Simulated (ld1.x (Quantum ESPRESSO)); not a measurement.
# Technetium: generating and testing an ultrasoft potential, part 2 of 2

Aim: build the potential from the settings below, then test how well it stands in for the atom: other configurations, scattering, ghost states and the plane-wave cutoff that it needs.

ld1.x (Quantum ESPRESSO) 7.5; PBE, scalar-relativistic. Step numbers count through all parts.

## (3) Configuration tests

Tc.test.in

```
 &input
   title='Tc', zed=43., rel=1, dft='PBE', iswitch=2,
   config='[Kr] 4d5 5s2 5p0'
 /
 &test
   file_pseudo='Tc.UPF', nconf=8,
   configts(1)='4s2 4p6 4d5 5s2 5p0',
   configts(2)='4s2 4p6 4d5 5s1 5p0',
   configts(3)='4s2 4p6 4d5 5s0 5p0',
   configts(4)='4s2 4p6 4d4 5s0 5p0',
   configts(5)='4s1 4p6 4d5 5s2 5p0',
   configts(6)='4s2 4p6 4d5 5s0 5p1',
   configts(7)='4s2 4p6 4d4 5s2 5p0',
   configts(8)='4s2 4p6 4d3 5s0 5p0'
 /
```

On the command line:

```
$ ld1.x < Tc.test.in > Tc.test.out
```

Tc.test.out, the pseudopotential blocks, each with the warnings that came before it:

```text
     ---------------------- Testing the pseudopotential ----------------------

     Tc
     scalar relativistic calculation

     atomic number is 43.00   valence charge is 15.00
     dft =PBE   lsd =0 sic =0 latt =0  beta=0.20 tr2=1.0E-14
     mesh =1231 r(mesh) = 100.86670 xmin = -7.00 dx = 0.01250

     n l     nl             e AE (Ry)        e PS (Ry)    De AE-PS (Ry)
     1 0     4S   1( 2.00)       -5.39325       -5.39318       -0.00007
     2 1     4P   1( 6.00)       -3.33261       -3.33255       -0.00006
     3 2     4D   1( 5.00)       -0.48964       -0.48961       -0.00004
     2 0     5S   1( 2.00)       -0.37064       -0.37063       -0.00001
     3 1     5P   1( 0.00)       -0.10285       -0.10285       -0.00001

     eps = 7.9E-17  iter =  6

     Etot =   -8571.189731 Ry,   -4285.594865 Ha, -116616.977176 eV
     Etotps =  -168.222251 Ry,     -84.111125 Ha,   -2288.780317 eV

     Ekin =      48.887887 Ry,      24.443944 Ha,     665.153593 eV
     Encl =    -347.597554 Ry,    -173.798777 Ha,   -4729.305644 eV
     Ehrt =     139.649721 Ry,      69.824860 Ha,    1900.031247 eV
     Ecxc =     -17.858375 Ry,      -8.929188 Ha,    -242.975572 eV
     Epseu=       8.696070 Ry,       4.348035 Ha,     118.316059 eV

     ---------------------- End of pseudopotential test ----------------------

     Warning: n=3, l=1 expected 1 nodes, found 0
     ---------------------- Testing the pseudopotential ----------------------

     Tc
     scalar relativistic calculation

     atomic number is 43.00   valence charge is 15.00
     dft =PBE   lsd =0 sic =0 latt =0  beta=0.20 tr2=1.0E-14
     mesh =1231 r(mesh) = 100.86670 xmin = -7.00 dx = 0.01250

     n l     nl             e AE (Ry)        e PS (Ry)    De AE-PS (Ry)
     1 0     4S   1( 2.00)       -5.94928       -5.94839       -0.00089
     2 1     4P   1( 6.00)       -3.88973       -3.88853       -0.00120
     3 2     4D   1( 5.00)       -1.03602       -1.03543       -0.00059
     2 0     5S   1( 1.00)       -0.83742       -0.83754        0.00012
     3 1     5P   1( 0.00)       -0.50476       -0.15499       -0.34977  !

     eps = 5.2E-15  iter =  7

     Etot =   -8570.590496 Ry,   -4285.295248 Ha, -116608.824173 eV
     Etotps =  -167.622858 Ry,     -83.811429 Ha,   -2280.625161 eV
     dEtot_ae =       0.599235 Ry
     dEtot_ps =       0.599393 Ry,   Delta E=      -0.000158 Ry

     Ekin =      48.279009 Ry,      24.139505 Ha,     656.869386 eV
     Encl =    -339.328976 Ry,    -169.664488 Ha,   -4616.805919 eV
     Ehrt =     131.665824 Ry,      65.832912 Ha,    1791.404792 eV
     Ecxc =     -17.504904 Ry,      -8.752452 Ha,    -238.166348 eV
     Epseu=       9.266189 Ry,       4.633095 Ha,     126.072928 eV

     ---------------------- End of pseudopotential test ----------------------

     ---------------------- Testing the pseudopotential ----------------------

     Tc
     scalar relativistic calculation

     atomic number is 43.00   valence charge is 15.00
     dft =PBE   lsd =0 sic =0 latt =0  beta=0.20 tr2=1.0E-14
     mesh =1231 r(mesh) = 100.86670 xmin = -7.00 dx = 0.01250

     n l     nl             e AE (Ry)        e PS (Ry)    De AE-PS (Ry)
     1 0     4S   1( 2.00)       -6.58649       -6.58485       -0.00163
     2 1     4P   1( 6.00)       -4.52668       -4.52555       -0.00113
     3 2     4D   1( 5.00)       -1.65381       -1.65260       -0.00122
     2 0     5S   1( 0.00)       -1.35329       -1.35353        0.00024
     3 1     5P   1( 0.00)       -0.96265       -0.97580        0.01314  !

     eps = 3.4E-15  iter =  7

     Etot =   -8569.498933 Ry,   -4284.749466 Ha, -116593.972699 eV
     Etotps =  -166.530943 Ry,     -83.265472 Ha,   -2265.768908 eV
     dEtot_ae =       1.690798 Ry
     dEtot_ps =       1.691307 Ry,   Delta E=      -0.000509 Ry

     Ekin =      47.190362 Ry,      23.595181 Ha,     642.057586 eV
     Encl =    -329.818932 Ry,    -164.909466 Ha,   -4487.415171 eV
     Ehrt =     123.114440 Ry,      61.557220 Ha,    1675.057285 eV
     Ecxc =     -17.124966 Ry,      -8.562483 Ha,    -232.997030 eV
     Epseu=      10.108153 Ry,       5.054076 Ha,     137.528423 eV

     ---------------------- End of pseudopotential test ----------------------

     ---------------------- Testing the pseudopotential ----------------------

     Tc
     scalar relativistic calculation

     atomic number is 43.00   valence charge is 15.00
     dft =PBE   lsd =0 sic =0 latt =0  beta=0.20 tr2=1.0E-14
     mesh =1231 r(mesh) = 100.86670 xmin = -7.00 dx = 0.01250

     n l     nl             e AE (Ry)        e PS (Ry)    De AE-PS (Ry)
     1 0     4S   1( 2.00)       -7.61964       -7.62994        0.01030  !
     2 1     4P   1( 6.00)       -5.54023       -5.56469        0.02446  !
     3 2     4D   1( 4.00)       -2.58376       -2.59132        0.00755  !
     2 0     5S   1( 0.00)       -2.04005       -2.04069        0.00064
     3 1     5P   1( 0.00)       -1.57145       -1.60908        0.03763  !

     eps = 1.2E-16  iter =  9

     Etot =   -8567.389098 Ry,   -4283.694549 Ha, -116565.266936 eV
     Etotps =  -164.418664 Ry,     -82.209332 Ha,   -2237.029885 eV
     dEtot_ae =       3.800633 Ry
     dEtot_ps =       3.803587 Ry,   Delta E=      -0.002954 Ry

     Ekin =      45.864594 Ry,      22.932297 Ha,     624.019593 eV
     Encl =    -313.523283 Ry,    -156.761642 Ha,   -4265.701579 eV
     Ehrt =     110.285645 Ry,      55.142822 Ha,    1500.512638 eV
     Ecxc =     -16.180950 Ry,      -8.090475 Ha,    -220.153044 eV
     Epseu=       9.135331 Ry,       4.567665 Ha,     124.292507 eV

     ---------------------- End of pseudopotential test ----------------------

     ---------------------- Testing the pseudopotential ----------------------

     Tc
     scalar relativistic calculation

     atomic number is 43.00   valence charge is 15.00
     dft =PBE   lsd =0 sic =0 latt =0  beta=0.20 tr2=1.0E-14
     mesh =1231 r(mesh) = 100.86670 xmin = -7.00 dx = 0.01250

     n l     nl             e AE (Ry)        e PS (Ry)    De AE-PS (Ry)
     1 0     4S   1( 1.00)       -6.39132       -6.38704       -0.00427
     2 1     4P   1( 6.00)       -4.29784       -4.32405        0.02620  !
     3 2     4D   1( 5.00)       -1.33561       -1.34364        0.00802  !
     2 0     5S   1( 2.00)       -0.94468       -0.94447       -0.00021
     3 1     5P   1( 0.00)       -0.57331       -0.58954        0.01623  !

     eps = 5.6E-16  iter = 10

     Etot =   -8565.313905 Ry,   -4282.656952 Ha, -116537.032490 eV
     Etotps =  -162.347248 Ry,     -81.173624 Ha,   -2208.846838 eV
     dEtot_ae =       5.875826 Ry
     dEtot_ps =       5.875002 Ry,   Delta E=       0.000824 Ry

     Ekin =      48.516361 Ry,      24.258180 Ha,     660.098713 eV
     Encl =    -331.438695 Ry,    -165.719347 Ha,   -4509.453167 eV
     Ehrt =     126.508504 Ry,      63.254252 Ha,    1721.235886 eV
     Ecxc =     -16.907468 Ry,      -8.453734 Ha,    -230.037823 eV
     Epseu=      10.974050 Ry,       5.487025 Ha,     149.309553 eV

     ---------------------- End of pseudopotential test ----------------------

     ---------------------- Testing the pseudopotential ----------------------

     Tc
     scalar relativistic calculation

     atomic number is 43.00   valence charge is 15.00
     dft =PBE   lsd =0 sic =0 latt =0  beta=0.20 tr2=1.0E-14
     mesh =1231 r(mesh) = 100.86670 xmin = -7.00 dx = 0.01250

     n l     nl             e AE (Ry)        e PS (Ry)    De AE-PS (Ry)
     1 0     4S   1( 2.00)       -6.04428       -6.06438        0.02010  !
     2 1     4P   1( 6.00)       -3.98441       -4.00887        0.02446  !
     3 2     4D   1( 5.00)       -1.12230       -1.13374        0.01144  !
     2 0     5S   1( 0.00)       -0.89394       -0.89691        0.00297
     3 1     5P   1( 1.00)       -0.55286       -0.56464        0.01178  !

     eps = 7.0E-17  iter = 26

     Etot =   -8570.253700 Ry,   -4285.126850 Ha, -116604.241833 eV
     Etotps =  -167.297040 Ry,     -83.648520 Ha,   -2276.192187 eV
     dEtot_ae =       0.936030 Ry
     dEtot_ps =       0.925210 Ry,   Delta E=       0.010820 Ry

     Ekin =      47.755218 Ry,      23.877609 Ha,     649.742835 eV
     Encl =    -337.466110 Ry,    -168.733055 Ha,   -4591.460330 eV
     Ehrt =     130.122303 Ry,      65.061152 Ha,    1770.404123 eV
     Ecxc =     -17.373525 Ry,      -8.686763 Ha,    -236.378852 eV
     Epseu=       9.665074 Ry,       4.832537 Ha,     131.500037 eV

     ---------------------- End of pseudopotential test ----------------------

     ---------------------- Testing the pseudopotential ----------------------

     Tc
     scalar relativistic calculation

     atomic number is 43.00   valence charge is 15.00
     dft =PBE   lsd =0 sic =0 latt =0  beta=0.20 tr2=1.0E-14
     mesh =1231 r(mesh) = 100.86670 xmin = -7.00 dx = 0.01250

     n l     nl             e AE (Ry)        e PS (Ry)    De AE-PS (Ry)
     1 0     4S   1( 2.00)       -6.23345       -6.24171        0.00826  !
     2 1     4P   1( 6.00)       -4.15855       -4.17495        0.01640  !
     3 2     4D   1( 4.00)       -1.24654       -1.25212        0.00558  !
     2 0     5S   1( 2.00)       -0.93011       -0.92995       -0.00016
     3 1     5P   1( 0.00)       -0.56721       -0.57937        0.01216  !

     eps = 5.3E-15  iter =  8

     Etot =   -8570.334039 Ry,   -4285.167019 Ha, -116605.334895 eV
     Etotps =  -167.364370 Ry,     -83.682185 Ha,   -2277.108255 eV
     dEtot_ae =       0.855692 Ry
     dEtot_ps =       0.857881 Ry,   Delta E=      -0.002189 Ry

     Ekin =      48.567664 Ry,      24.283832 Ha,     660.796726 eV
     Encl =    -334.427289 Ry,    -167.213645 Ha,   -4550.115067 eV
     Ehrt =     128.122329 Ry,      64.061164 Ha,    1743.193084 eV
     Ecxc =     -17.085724 Ry,      -8.542862 Ha,    -232.463114 eV
     Epseu=       7.458651 Ry,       3.729325 Ha,     101.480115 eV

     ---------------------- End of pseudopotential test ----------------------

     ---------------------- Testing the pseudopotential ----------------------

     Tc
     scalar relativistic calculation

     atomic number is 43.00   valence charge is 15.00
     dft =PBE   lsd =0 sic =0 latt =0  beta=0.20 tr2=1.0E-14
     mesh =1231 r(mesh) = 100.86670 xmin = -7.00 dx = 0.01250

     n l     nl             e AE (Ry)        e PS (Ry)    De AE-PS (Ry)
     1 0     4S   1( 2.00)       -8.75929       -8.79253        0.03325  !
     2 1     4P   1( 6.00)       -6.65474       -6.72362        0.06888  !
     3 2     4D   1( 3.00)       -3.61040       -3.63820        0.02780  !
     2 0     5S   1( 0.00)       -2.79442       -2.79861        0.00420
     3 1     5P   1( 0.00)       -2.25340       -2.34780        0.09440  !

     eps = 7.0E-15  iter =  9

     Etot =   -8564.299578 Ry,   -4282.149789 Ha, -116523.231876 eV
     Etotps =  -161.312352 Ry,     -80.656176 Ha,   -2194.766352 eV
     dEtot_ae =       6.890152 Ry
     dEtot_ps =       6.909899 Ry,   Delta E=      -0.019746 Ry

     Ekin =      44.337138 Ry,      22.168569 Ha,     603.237499 eV
     Encl =    -295.172436 Ry,    -147.586218 Ha,   -4016.025578 eV
     Ehrt =      97.019754 Ry,      48.509877 Ha,    1320.021001 eV
     Ecxc =     -15.094221 Ry,      -7.547111 Ha,    -205.367344 eV
     Epseu=       7.597413 Ry,       3.798707 Ha,     103.368070 eV

     ---------------------- End of pseudopotential test ----------------------
```

Excitation and ionisation energies from 4s2 4p6 4d5 5s2 5p0, with the error of the potential. A star marks tests that logged a warning.

| valence configuration | charge | ΔE all-electron (eV) | error AE − PS (meV) |
| --- | --- | --- | --- |
| 4s2 4p6 4d5 5s1 5p0 * | +1 | 8.153 | -2.1 |
| 4s2 4p6 4d5 5s0 5p0 | +2 | 23.004 | -6.9 |
| 4s2 4p6 4d4 5s0 5p0 | +3 | 51.710 | -40 |
| 4s1 4p6 4d5 5s2 5p0 | +1 | 79.945 | +11 |
| 4s2 4p6 4d5 5s0 5p1 | +1 | 12.735 | +147 |
| 4s2 4p6 4d4 5s2 5p0 | +1 | 11.642 | -30 |
| 4s2 4p6 4d3 5s0 5p0 | +4 | 93.745 | -269 |

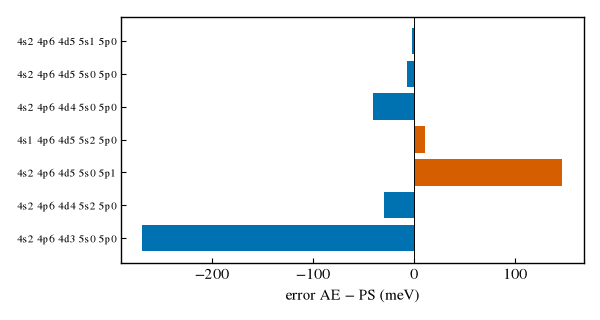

Error of the potential in each test configuration.

## (4) Scattering by logarithmic derivatives

Taken from the files of the generation run. The phase is arctan(r·u′/u) with u = r·R, unwrapped, with energies in Ry. A pole is an energy at which the radial function vanishes at the test radius. The pseudo phase is shifted by a multiple of π to meet the all-electron one at the reference energy. Levels narrower than the energy grid can be missing from the poles. Left out: s, p, where the overlap operator is not positive , so their phases aren't trusted. The last column is the largest difference on the grid between −1 and +1 Ry.

```tsv
channel	radius (bohr)	reference (Ry)	poles AE	poles PS	window around the reference with phases within 0.05 rad (Ry)	largest difference near zero (rad)
d	2.24	-0.49	0.33	0.33	below 3.6	0.000
```

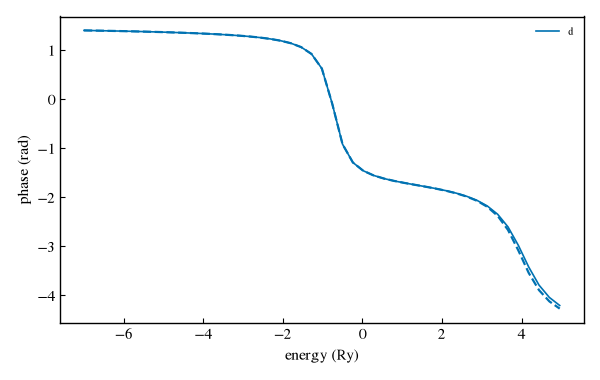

All-electron (solid) and pseudo (dashed) phases against energy.

## (5) Cutoff and ghost test in a Bessel basis

This step uses the generator's waves and projectors in a separate script. Basis: spherical Bessel functions vanishing at 20 bohr, q² up to the cutoff; potential fixed at the reference.

No cutoffs are read. The overlap operator is not positive in s, p (lowest eigenvalue -23.594), so the test is not defined there. The ghost test is not conclusive.

## (6) Outcome

The summary covers parts 1 to 2.

| quantity | value |
| --- | --- |
| cutoffs | not determined |
| bound ghosts | not determined |
| largest test error (AE − PS) | -269 meV, for 4s2 4p6 4d3 5s0 5p0 |
| largest phase difference near zero energy, channels read | 0.000 rad |
| lowest eigenvalue of the overlap (Bessel basis) | -23.594 (p) |
| density cutoff estimated by the generator | 143 Ry |

In words: The overlap operator is not positive definite in s, p, so a plane-wave run would break down once the basis is large enough. By total energies transferability is fair for so large an energy: the largest error is 269 meV on 93.7 eV, for 4s2 4p6 4d3 5s0 5p0. That test lies far up in energy; among those under 40 eV, nearer to bonding, the largest error is 147 meV. No cutoffs are read. Ghosts could not be judged. Near zero energy the phases of the channels with partial waves that could be evaluated agree within 0.001 rad. All of this concerns the isolated atom, not yet a solid.

Cost: the calculation behind this took 1.6 s on one thread of Arm Neoverse V2. The machine was shared with other jobs.
